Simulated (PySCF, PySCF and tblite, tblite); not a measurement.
# C4H9Se+: a path driven as pyramidal inversion, and NMR exchange, part 2 of 2

PySCF and tblite. Atoms count from 0. The steps go on from the part before.

## 10. The path in numbers

The job: settings as JSON, then the geometry in Å.

```
{"job": {"smiles": "C=C[Se+](C)C", "charge": 1, "mult": 1, "motion": "inversion", "what": "onium", "atoms": [2], "drives": [{"terms": [["t", [4, 1, 3, 2], 0.3333333333333333], ["t", [1, 3, 4, 2], 0.3333333333333333], ["t", [3, 4, 1, 2], 0.3333333333333333]], "neg": true, "n": 8}], "study": "path", "level": {"kind": "nmr", "xc": "CAM-B3LYP", "basis": "pcSseg-1"}, "fields": [90, 300, 400], "first": 4, "seed": 242, "refine": {"xc": "PBE0", "basis": "def2-SVP"}, "kind": "path"}, "charge": 1, "multiplicity": 1}
C      2.319248    -1.022718     0.084148
C      1.143532    -0.584043    -0.320765
Se    -0.115099     0.246180     0.879340
C     -1.680458    -0.795994     0.409831
C     -0.501643     1.829578    -0.169695
H      3.007529    -1.483495    -0.606937
H      2.650342    -0.946317     1.107918
H      0.793773    -0.652556    -1.343163
H     -1.788236    -0.833462    -0.673320
H     -2.555313    -0.330350     0.861044
H     -1.561656    -1.801065     0.811346
H      0.364527     2.488460    -0.136242
H     -1.356781     2.338140     0.272915
H     -0.720443     1.547168    -1.198586
```

The program printed:

```text
stationary points (kcal/mol above the start)
  n  kind          group   xTB      DFT    lowest mode
  0  minimum      Cs       0.00     0.00      51.0
  1  saddle       C1      34.78    37.07    -395.6
  2  minimum      C1       0.62     1.92      62.2

GFN2-xTB energies: T/K, barrier G, reaction G (kcal/mol), k forward, k back (1/s)
 150.00    32.96     0.81   5.89e-36   4.41e-35
 200.00    32.91     0.83   9.01e-24   3.66e-23
 250.00    32.89     0.86   1.84e-16   5.18e-16
 298.15    32.89     0.88   9.72e-12   2.14e-11
 350.00    32.90     0.90   4.15e-08   7.59e-08
 400.00    32.94     0.92   1.68e-05   2.68e-05
 500.00    33.05     0.96     0.0749     0.0982

CAM-B3LYP/pcSseg-1 + D3(BJ) energies: T/K, barrier G, reaction G (kcal/mol), k forward, k back (1/s)
 150.00    35.25     2.10    2.7e-39   1.57e-36
 200.00    35.21     2.13   2.83e-26      3e-24
 250.00    35.18     2.15   1.83e-18      7e-17
 298.15    35.18     2.18   2.03e-13   4.01e-12
 350.00    35.19     2.20   1.54e-09   1.82e-08
 400.00    35.23     2.22   9.44e-07   7.69e-06
 500.00    35.34     2.25    0.00747     0.0361
```

Barriers by level (kcal/mol; entropies in cal/(mol K)). Zero-point and thermal terms come from xTB in every row. ΔG‡ leaves symmetry out; the rate counts equivalent paths (a factor of 2); effective ΔG‡, where given, is the barrier that would give that rate by Eyring's equation alone:

```csv
level,ΔE‡,with zero-point,ΔH‡,ΔS‡,ΔG‡ (298 K),ΔE of reaction,k at 298 K (1/s),effective ΔG‡
GFN2-xTB,34.78,33.22,33.27,1.3,32.89,0.62,9.7e-12,32.48
CAM-B3LYP/pcSseg-1 + D3(BJ),37.07,35.51,35.56,1.3,35.18,1.92,2e-13,34.77
```

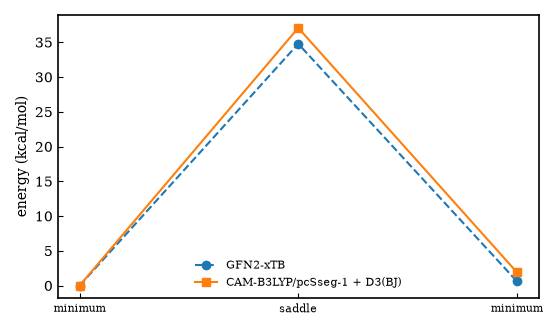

The xTB stationary points, at both levels.

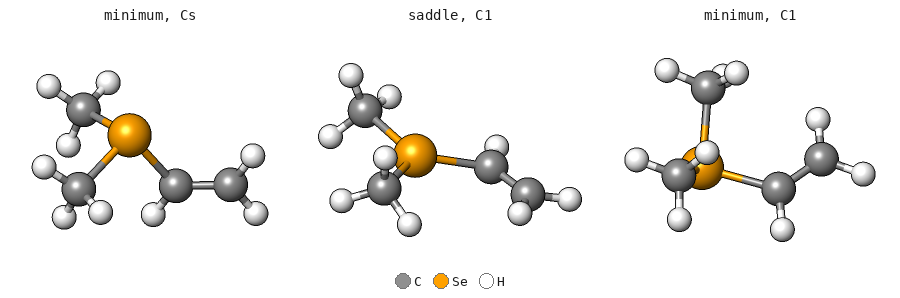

The stationary points in order.

Sites that the driver pairs across this motion, and where their lines would merge (no couplings; faster rotations, inversion at nitrogen or exchange between molecules can average them sooner):

```csv
nucleus,sites: shielding (ppm),proton frequency (MHz),spread (Hz),coalescence (K),lines at 298 K
77Se,Se2: 1443; Se2 (end): 1431,400,973,740,–
13C,C0: 28.3; C0 (end): 37.8,400,953,739,–
13C,"C3, C4: 154.2; C3 (end): 154.5; C4 (end): 158.9",400,476,718,3
1H,H6: 24.69; H6 (end): 25.19,400,200,691,–
1H,H7: 25.64; H7 (end): 25.31,400,131,680,–
1H,H5: 24.34; H5 (end): 24.45,400,42,649,–
1H,"H8, H9, H10 and 3 more: 28.85; H8, H9, H10 (end): 28.81; H11, H12, H13 (end): 28.81",400,15,621,3
```

Rows that set an atom against itself at the end compare its shielding in the two forms.

## 11. Shieldings, start: OPBE/pcSseg-1

The job: settings as JSON, then the geometry in Å.

```
{"job": {"kind": "nmr", "xc": "OPBE", "basis": "pcSseg-1", "pop": false}, "charge": 1, "multiplicity": 1}
C      2.319248    -1.022718     0.084148
C      1.143532    -0.584043    -0.320765
Se    -0.115099     0.246180     0.879340
C     -1.680458    -0.795994     0.409831
C     -0.501643     1.829578    -0.169695
H      3.007529    -1.483495    -0.606937
H      2.650342    -0.946317     1.107918
H      0.793773    -0.652556    -1.343163
H     -1.788236    -0.833462    -0.673320
H     -2.555313    -0.330350     0.861044
H     -1.561656    -1.801065     0.811346
H      0.364527     2.488460    -0.136242
H     -1.356781     2.338140     0.272915
H     -0.720443     1.547168    -1.198586
```

The program printed:

```text
coarse grid: 50304 points
cycle   1  E = -2559.3811519849  dE = -4.981e-01  |g| = 8.740e-01  |ddm| = 3.468e+00
cycle   2  E = -2559.2332595440  dE =  1.479e-01  |g| = 1.087e+00  |ddm| = 1.508e+00
cycle   3  E = -2559.4486171317  dE = -2.154e-01  |g| = 2.367e-01  |ddm| = 1.202e+00
cycle   4  E = -2559.4573855456  dE = -8.768e-03  |g| = 1.495e-01  |ddm| = 2.964e-01
cycle   5  E = -2559.4632826875  dE = -5.897e-03  |g| = 2.266e-02  |ddm| = 1.227e-01
cycle   6  E = -2559.4634372844  dE = -1.546e-04  |g| = 3.688e-03  |ddm| = 2.944e-02
cycle   7  E = -2559.4634413605  dE = -4.076e-06  |g| = 1.012e-03  |ddm| = 4.849e-03
final grid: 106256 points
cycle   8  E = -2559.4633917839  dE =  1.614e-07  |g| = 1.595e-03  |ddm| = 3.517e-03
cycle   9  E = -2559.4633905942  dE =  1.190e-06  |g| = 2.635e-03  |ddm| = 3.164e-03
cycle  10  E = -2559.4633924055  dE = -1.811e-06  |g| = 4.690e-04  |ddm| = 2.173e-03
cycle  11  E = -2559.4633924570  dE = -5.148e-08  |g| = 1.157e-04  |ddm| = 4.278e-04
cycle  12  E = -2559.4633924603  dE = -3.391e-09  |g| = 1.157e-05  |ddm| = 9.888e-05
cycle  13  E = -2559.4633924604  dE = -3.274e-11  |g| = 3.424e-06  |ddm| = 1.477e-05
converged SCF energy = -2559.4633924604

GIAO shielding tensors (ppm)
atom      isotropic    diamagn.    paramagn.     s11        s22        s33       span
  0 C       42.878     252.574    -209.697    -68.852     32.476    165.010    233.862
  1 C       59.482     259.249    -199.768    -25.569     87.303    116.711    142.281
  2 Se    1403.593    3001.921   -1598.329   1247.727   1419.365   1543.686    295.959
  3 C      157.402     250.579     -93.177    137.723    144.398    190.084     52.361
  4 C      157.397     250.579     -93.182    137.733    144.367    190.092     52.358
  5 H       24.184      27.375      -3.190     21.171     23.475     27.908      6.737
  6 H       24.595      29.655      -5.060     19.893     23.695     30.195     10.302
  7 H       25.339      32.101      -6.762     22.185     24.170     29.660      7.475
  8 H       28.865      30.126      -1.261     24.066     26.458     36.071     12.005
  9 H       28.727      28.314       0.413     23.573     25.284     37.324     13.751
 10 H       28.591      28.576       0.015     23.389     25.235     37.149     13.760
 11 H       28.591      28.574       0.017     23.390     25.234     37.149     13.759
 12 H       28.726      28.312       0.414     23.572     25.283     37.324     13.752
 13 H       28.865      30.124      -1.259     24.066     26.457     36.070     12.004
```

Wall time 16 s (1 thread of Intel Xeon 6975P-C, shared host); peak memory 0.67 GiB.

In short: HOMO -12.13 eV, LUMO -6.59 eV.

## 12. Single-point energy, saddle of leg 1: OPBE/pcSseg-1

The job: settings as JSON, then the geometry in Å.

```
{"job": {"kind": "sp", "xc": "OPBE", "basis": "pcSseg-1", "pop": false}, "charge": 1, "multiplicity": 1}
C      2.078806    -1.485036     0.131671
C      1.629532    -0.322600    -0.278339
Se    -0.201457     0.259741    -0.048965
C     -1.603124    -0.868759     0.713433
C     -0.728537     2.051243    -0.630207
H      3.112789    -1.741687    -0.035930
H      1.479850    -2.223882     0.638042
H      2.178649     0.457501    -0.783602
H     -2.513138    -0.671433     0.149464
H     -1.728950    -0.631529     1.768440
H     -1.287392    -1.901445     0.576044
H      0.170011     2.516202    -1.033683
H     -1.093960     2.604598     0.233018
H     -1.493078     1.957086    -1.399385
```

The program printed:

```text
coarse grid: 50304 points
cycle   1  E = -2559.3428281648  dE = -4.901e-01  |g| = 8.209e-01  |ddm| = 3.358e+00
cycle   2  E = -2559.1801786496  dE =  1.626e-01  |g| = 1.032e+00  |ddm| = 1.333e+00
cycle   3  E = -2559.3664750885  dE = -1.863e-01  |g| = 3.801e-01  |ddm| = 1.219e+00
cycle   4  E = -2559.4020467079  dE = -3.557e-02  |g| = 1.593e-01  |ddm| = 4.106e-01
cycle   5  E = -2559.4081066466  dE = -6.060e-03  |g| = 2.399e-02  |ddm| = 1.327e-01
cycle   6  E = -2559.4082333348  dE = -1.267e-04  |g| = 1.163e-02  |ddm| = 3.651e-02
cycle   7  E = -2559.4082733894  dE = -4.005e-05  |g| = 2.592e-03  |ddm| = 1.212e-02
cycle   8  E = -2559.4082752938  dE = -1.904e-06  |g| = 6.697e-04  |ddm| = 3.445e-03
final grid: 106256 points
cycle   9  E = -2559.4082406676  dE =  1.291e-07  |g| = 1.078e-03  |ddm| = 2.496e-03
cycle  10  E = -2559.4082400566  dE =  6.110e-07  |g| = 1.759e-03  |ddm| = 2.732e-03
cycle  11  E = -2559.4082409772  dE = -9.205e-07  |g| = 3.383e-04  |ddm| = 1.907e-03
cycle  12  E = -2559.4082410072  dE = -3.000e-08  |g| = 7.542e-05  |ddm| = 3.378e-04
cycle  13  E = -2559.4082410087  dE = -1.538e-09  |g| = 4.200e-06  |ddm| = 5.696e-05
cycle  14  E = -2559.4082410087  dE = -1.091e-11  |g| = 1.182e-06  |ddm| = 5.095e-06
converged SCF energy = -2559.4082410087
```

It took 12 s on 1 thread of Intel Xeon 6975P-C, shared host; peak memory 0.55 GiB.

This run: HOMO -10.50 eV, LUMO -7.53 eV.

## 13. Shieldings, end: OPBE/pcSseg-1

The job: settings as JSON, then the geometry in Å.

```
{"job": {"kind": "nmr", "xc": "OPBE", "basis": "pcSseg-1", "pop": false}, "charge": 1, "multiplicity": 1}
C      2.143209    -0.431047    -0.324418
C      0.968638    -0.914967    -0.672098
Se    -0.623283     0.145571    -0.929891
C     -1.783045    -0.858497     0.259549
C     -0.251446     1.665607     0.209613
H      2.992517    -1.086701    -0.214679
H      2.327415     0.613266    -0.130321
H      0.797702    -1.958025    -0.901594
H     -1.971949    -1.835046    -0.184345
H     -2.726315    -0.322943     0.355454
H     -1.307571    -0.971363     1.232267
H      0.166808     1.326422     1.155921
H     -1.187387     2.197304     0.376004
H      0.442565     2.329108    -0.303847
```

The program printed:

```text
coarse grid: 50304 points
cycle   1  E = -2559.3745226038  dE = -4.903e-01  |g| = 8.803e-01  |ddm| = 3.467e+00
cycle   2  E = -2559.1983370435  dE =  1.762e-01  |g| = 1.135e+00  |ddm| = 1.523e+00
cycle   3  E = -2559.4366978141  dE = -2.384e-01  |g| = 2.842e-01  |ddm| = 1.251e+00
cycle   4  E = -2559.4504903316  dE = -1.379e-02  |g| = 1.834e-01  |ddm| = 3.572e-01
cycle   5  E = -2559.4593771901  dE = -8.887e-03  |g| = 2.362e-02  |ddm| = 1.510e-01
cycle   6  E = -2559.4595418564  dE = -1.647e-04  |g| = 4.770e-03  |ddm| = 2.996e-02
cycle   7  E = -2559.4595477748  dE = -5.918e-06  |g| = 2.042e-03  |ddm| = 6.604e-03
final grid: 106256 points
cycle   8  E = -2559.4595306087  dE =  2.709e-06  |g| = 3.793e-03  |ddm| = 6.177e-03
cycle   9  E = -2559.4595207066  dE =  9.902e-06  |g| = 7.003e-03  |ddm| = 1.013e-02
cycle  10  E = -2559.4595347345  dE = -1.403e-05  |g| = 4.586e-04  |ddm| = 6.530e-03
cycle  11  E = -2559.4595347907  dE = -5.625e-08  |g| = 8.048e-05  |ddm| = 3.826e-04
cycle  12  E = -2559.4595347923  dE = -1.580e-09  |g| = 1.979e-05  |ddm| = 8.226e-05
cycle  13  E = -2559.4595347924  dE = -1.069e-10  |g| = 4.190e-06  |ddm| = 2.060e-05
converged SCF energy = -2559.4595347924

GIAO shielding tensors (ppm)
atom      isotropic    diamagn.    paramagn.     s11        s22        s33       span
  0 C       51.352     254.731    -203.379    -58.824     38.657    174.225    233.049
  1 C       60.203     258.404    -198.201    -26.558     81.125    126.042    152.600
  2 Se    1378.953    3001.641   -1622.688   1228.180   1333.105   1575.575    347.395
  3 C      157.731     250.838     -93.107    138.521    144.058    190.615     52.095
  4 C      161.860     251.840     -89.980    145.202    149.436    190.942     45.741
  5 H       24.285      27.308      -3.022     21.626     23.398     27.833      6.207
  6 H       25.079      31.202      -6.124     20.573     23.664     30.999     10.427
  7 H       25.043      30.737      -5.694     21.466     24.334     29.329      7.863
  8 H       28.491      28.575      -0.084     23.337     25.093     37.044     13.707
  9 H       28.691      28.341       0.350     23.370     25.346     37.357     13.987
 10 H       28.903      30.343      -1.440     23.949     26.426     36.335     12.386
 11 H       29.005      31.184      -2.179     24.472     26.105     36.439     11.966
 12 H       28.622      28.676      -0.054     23.299     25.515     37.053     13.754
 13 H       28.473      29.177      -0.704     23.474     24.824     37.123     13.649
```

It took 17 s on 1 thread of Intel Xeon 6975P-C, shared host; peak memory 0.72 GiB.

In short: HOMO -11.86 eV, LUMO -6.44 eV.

## 14. Second level: OPBE/pcSseg-1 + D3(BJ)

The job: settings as JSON, then the geometry in Å.

```
{"job": {"smiles": "C=C[Se+](C)C", "charge": 1, "mult": 1, "motion": "inversion", "what": "onium", "atoms": [2], "drives": [{"terms": [["t", [4, 1, 3, 2], 0.3333333333333333], ["t", [1, 3, 4, 2], 0.3333333333333333], ["t", [3, 4, 1, 2], 0.3333333333333333]], "neg": true, "n": 8}], "study": "path", "level": {"kind": "nmr", "xc": "OPBE", "basis": "pcSseg-1", "wide": true}, "fields": [90, 300, 400], "first": 4, "seed": 242, "refine": {"xc": "PBE0", "basis": "def2-SVP"}, "kind": "pathvar"}, "charge": 1, "multiplicity": 1}
C      2.319248    -1.022718     0.084148
C      1.143532    -0.584043    -0.320765
Se    -0.115099     0.246180     0.879340
C     -1.680458    -0.795994     0.409831
C     -0.501643     1.829578    -0.169695
H      3.007529    -1.483495    -0.606937
H      2.650342    -0.946317     1.107918
H      0.793773    -0.652556    -1.343163
H     -1.788236    -0.833462    -0.673320
H     -2.555313    -0.330350     0.861044
H     -1.561656    -1.801065     0.811346
H      0.364527     2.488460    -0.136242
H     -1.356781     2.338140     0.272915
H     -0.720443     1.547168    -1.198586
```

The program printed:

```text
stationary points (kcal/mol above the start)
  n  kind          group   xTB      DFT    lowest mode
  0  minimum      Cs       0.00     0.00      51.0
  1  saddle       C1      34.78    37.36    -395.6
  2  minimum      C1       0.62     1.48      62.2

GFN2-xTB energies: T/K, barrier G, reaction G (kcal/mol), k forward, k back (1/s)
 150.00    32.96     0.81   5.89e-36   4.41e-35
 200.00    32.91     0.83   9.01e-24   3.66e-23
 250.00    32.89     0.86   1.84e-16   5.18e-16
 298.15    32.89     0.88   9.72e-12   2.14e-11
 350.00    32.90     0.90   4.15e-08   7.59e-08
 400.00    32.94     0.92   1.68e-05   2.68e-05
 500.00    33.05     0.96     0.0749     0.0982

CAM-B3LYP/pcSseg-1 + D3(BJ) energies: T/K, barrier G, reaction G (kcal/mol), k forward, k back (1/s)
 150.00    35.25     2.10    2.7e-39   1.57e-36
 200.00    35.21     2.13   2.83e-26      3e-24
 250.00    35.18     2.15   1.83e-18      7e-17
 298.15    35.18     2.18   2.03e-13   4.01e-12
 350.00    35.19     2.20   1.54e-09   1.82e-08
 400.00    35.23     2.22   9.44e-07   7.69e-06
 500.00    35.34     2.25    0.00747     0.0361

OPBE/pcSseg-1 + D3(BJ) energies: T/K, barrier G, reaction G (kcal/mol), k forward, k back (1/s)
 150.00    35.55     1.66   1.01e-39   1.34e-37
 200.00    35.50     1.69   1.35e-26   4.74e-25
 250.00    35.48     1.72   1.01e-18    1.6e-17
 298.15    35.47     1.74   1.24e-13   1.16e-12
 350.00    35.49     1.76   1.01e-09   6.33e-09
 400.00    35.52     1.78   6.52e-07   3.05e-06
 500.00    35.63     1.81    0.00556     0.0172
```

Barriers by level (kcal/mol; entropies in cal/(mol K)). Zero-point and thermal terms come from xTB in every row. ΔG‡ leaves symmetry out; the rate counts equivalent paths (a factor of 2); effective ΔG‡, where given, is the barrier that would give that rate by Eyring's equation alone:

```csv
level,ΔE‡,with zero-point,ΔH‡,ΔS‡,ΔG‡ (298 K),ΔE of reaction,k at 298 K (1/s),effective ΔG‡
GFN2-xTB,34.78,33.22,33.27,1.3,32.89,0.62,9.7e-12,32.48
CAM-B3LYP/pcSseg-1 + D3(BJ),37.07,35.51,35.56,1.3,35.18,1.92,2e-13,34.77
OPBE/pcSseg-1 + D3(BJ),37.36,35.80,35.85,1.3,35.47,1.48,1.2e-13,35.06
```

## 15. Results

The summary covers parts 1 to 2.

| quantity | value |
| --- | --- |
| barrier (CAM-B3LYP/pcSseg-1 + D3(BJ)) | ΔE‡ 37.1, ΔG‡(298 K) 35.2 kcal/mol |
| barrier (GFN2-xTB) | ΔE‡ 34.8 kcal/mol |
| rate at 298 K | 2e-13 s⁻¹ |
| end of the path | 1.9 kcal/mol from the start |
| coalescence of 13C C3 | 718 K at 400 MHz |
| stages that failed or stayed incomplete | 2 |

**Reading.** The barrier is 37.1 kcal/mol at the DFT level (xTB: 34.8); with thermal terms and the count of paths the DFT value gives a rate of 2e-13 s⁻¹ at 298 K. An error of 1.4 kcal/mol changes that rate tenfold. The 13C lines of C3 and its partners, 476 Hz apart at 400 MHz, merge at 718 K, so by this path alone the exchange at 298 K is slow for them; other paths were not followed. It was not proven that each saddle links the two ends. The DFT refinement failed, so xTB geometries stand. OPBE/pcSseg-1 + D3(BJ) moves the barrier from 37.1 to 37.4 kcal/mol.
